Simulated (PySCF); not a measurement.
# C4H5F3OS (SMILES CCSC(=O)C(F)(F)F): what the fields show

Input file:

```
{"job": {"kind": "nmr", "xc": "PBE0", "basis": "pcSseg-2"}, "charge": 0, "multiplicity": 1}
C     -2.181643    -0.169028     0.413803
C     -1.316265     0.961867    -0.102684
S      0.039029     0.396064    -1.154673
C      1.172567    -0.047658     0.097263
O      1.009613     0.062842     1.279413
C      2.505528    -0.630108    -0.431563
F      2.677126    -1.858621     0.046815
F      3.520188     0.126254    -0.026740
F      2.536947    -0.692903    -1.762929
H     -1.602199    -0.842230     1.045893
H     -2.611779    -0.745397    -0.406854
H     -3.000880     0.236270     1.012877
H     -1.882340     1.651342    -0.731890
H     -0.867692     1.529828     0.713422
```

Command:

```sh
OMP_NUM_THREADS=2 python probes_run.py task.json out
```

Geometry: PBE0-D3(BJ)/def2-TZVP.

Theory: PBE0/pcSseg-2, SCF density, gas phase, non-relativistic in PySCF 2.14.0.

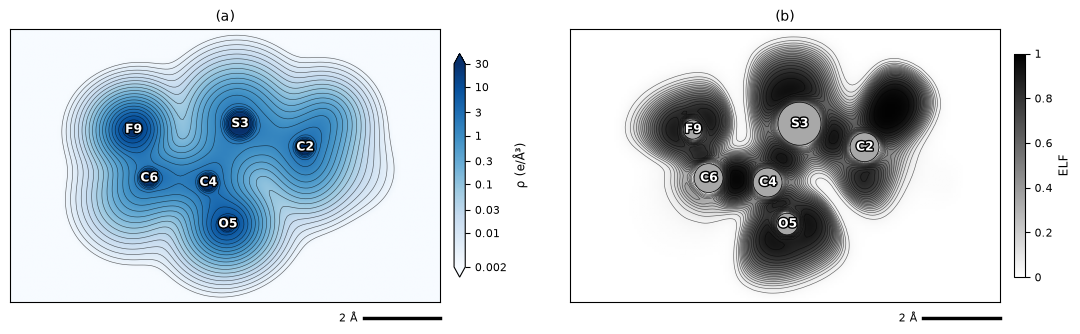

Figure 1. (a) total electron density; (b) electron localisation function on the plane of atoms S3, C4 and C6. Grey discs cover the atomic cores in the ELF map.

Question: Read the bonding off the picture.

Answer:
- The section cuts through C, S, O and F sites.
- C–O (1.20 Å): ρ is about 3.4 e/Å³ halfway; the ELF peaks at about 0.85 between the atoms; a short, multiple covalent bond.
- C–F (1.33 Å): ρ at the midpoint is about 2.4 e/Å³; the ELF peaks at about 0.85 between the atoms, as expected for a polar covalent bond.
- C–S (1.75 Å): the density is about 1.4 e/Å³ at the midpoint; the ELF peaks at about 0.90 between the atoms, as expected for a shared electron pair.
- C–S (1.81 Å): ρ at the midpoint is about 1.3 e/Å³; the ELF peaks at about 0.90 between the atoms; a shared electron pair.
- The ELF also peaks beside O5, F9 and S3, away from the bonds: lone-pair regions.

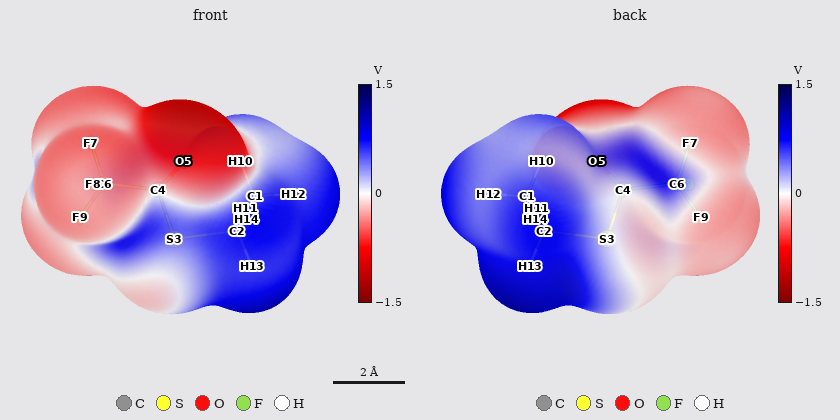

Figure 2. The electrostatic potential painted on the density surface at 0.001 e/bohr³, seen from the front and from behind; the colour scale runs from red (negative) to blue (positive).

Question: Describe the electrostatic potential map.

Answer: The most negative region (about −1.1 V) lies over O5, the most positive (about +1.1 V) over H13. O5 is a likely acceptor of a hydrogen bond.

Question: What dipole moment does the calculation give?

Answer: Its dipole moment is 3.19 D.

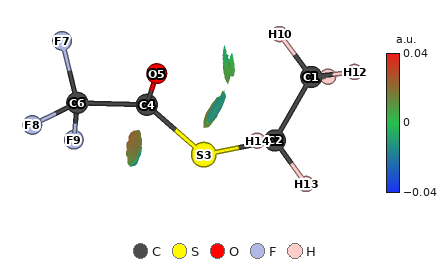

Figure 3. Non-covalent interaction (NCI) plot: the surface where the reduced density gradient is 0.5, for densities under 0.05 a.u., coloured by sign(λ₂)ρ; seen across its widest extent.

Question: Which non-covalent interactions does the plot reveal?

Answer:
- Between H14 and C2 on one side and O5 and C4 on the other: a weak contact, attractive (blue-green) on one side and crowded (olive to red) on the other
- Between S3 and C4 on one side and F9 and C6 on the other: a weak contact, attractive (blue-green) on one side and crowded (olive to red) on the other
- Between H10 and C1 on one side and O5 and C4 on the other: a weak contact (green)

Timing: the PBE0/pcSseg-2 NMR shielding run behind this (14 atoms in its input) needed 32 s on 2 threads of AMD EPYC 9R45, with a peak memory of 2.7 GiB. The host was shared with other jobs.
